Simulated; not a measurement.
# H5NSi: the cost of one run

Computed with an electronic-structure code, Gaussian basis. Level: PBE0-D4/def2-TZVP structures, single points in def2-TZVPP, no counterpoise correction.

Levels: SPW92, PBE-D4, BLYP-D4, r2SCAN-D4, B97M-V, PBE0-D4, B3LYP-D4, r2SCAN0-D4, BHLYP-D4, CAM-B3LYP-D4, wB97X-V, wB97M-V, B2PLYP, PBE-QIDH, RPA on PBE, Hartree-Fock, MP2, CCSD, CCSD(T).

Cores are frozen in the correlated methods. B3LYP uses VWN-RPA correlation. B2PLYP carries no dispersion term here.

113 further runs of the same task are left out: 113 set aside as unsound or not needed.

## Step 1: Starting geometry

The complex: 11 atoms, charge 0, spin multiplicity 1.

Atoms are counted from 1 here; the program's logs count them from 0.

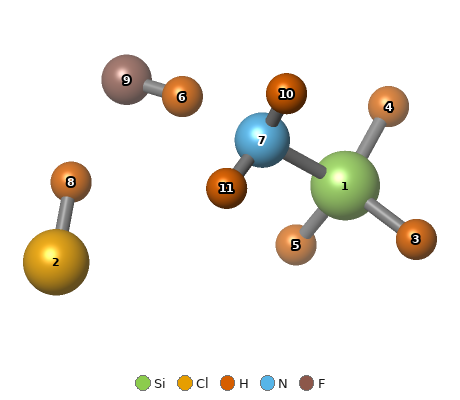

As it starts; silicon green, chlorine amber, hydrogen orange, nitrogen blue, fluorine brown; atoms are numbered from 1 in the order of the file.

Geometry (Å):

```xyz
11
charge 0, multiplicity 1
Si   -1.2212    0.9549   -0.3749
Cl    1.5247   -2.4553   -1.0461
H    -1.3486    1.9458   -1.4754
H    -1.9310    1.4575    0.8242
H    -1.7534   -0.3539   -0.8126
H     0.5343   -0.5006    1.1152
N     0.4548    0.6929    0.1065
H     1.1621   -2.2202    0.1864
F     0.6198   -1.3505    1.6090
H     0.9150    1.5033    0.5037
H     1.0437    0.3262   -0.6361
```

Its parts: SiNH5 holds atoms 1, 3, 4, 5, 7, 10, 11; HCl holds atoms 2, 8; HF holds atoms 6, 9. Each part counts its atoms afresh in its own runs.

## Step 2: Relaxing SiNH5 alone

relax-a/in.yaml

```yaml
crystal:
  periodic: [false, false, false]
  atoms:
    - {symbol: Si, position_ang: [-1.221160, 0.954862, -0.374936]}
    - {symbol: H, position_ang: [-1.348620, 1.945770, -1.475393]}
    - {symbol: H, position_ang: [-1.931021, 1.457518, 0.824162]}
    - {symbol: H, position_ang: [-1.753363, -0.353929, -0.812597]}
    - {symbol: N, position_ang: [0.454794, 0.692933, 0.106476]}
    - {symbol: H, position_ang: [0.914957, 1.503326, 0.503743]}
    - {symbol: H, position_ang: [1.043749, 0.326215, -0.636119]}
basis:
  gaussian: {orbitals: def2-TZVP}
hamiltonian: {xc: pbe0, dispersion: d4}
relax: {f_tol: 0.005, max_steps: 200}
```

Command:

```
$ dft run in.yaml --threads 4 --pin off --events-out ev --progress --plain --max-ram 9574MiB
```

**Question.** How long does this run take on 4 threads of Arm Neoverse V2, shared host?

About 6 s.
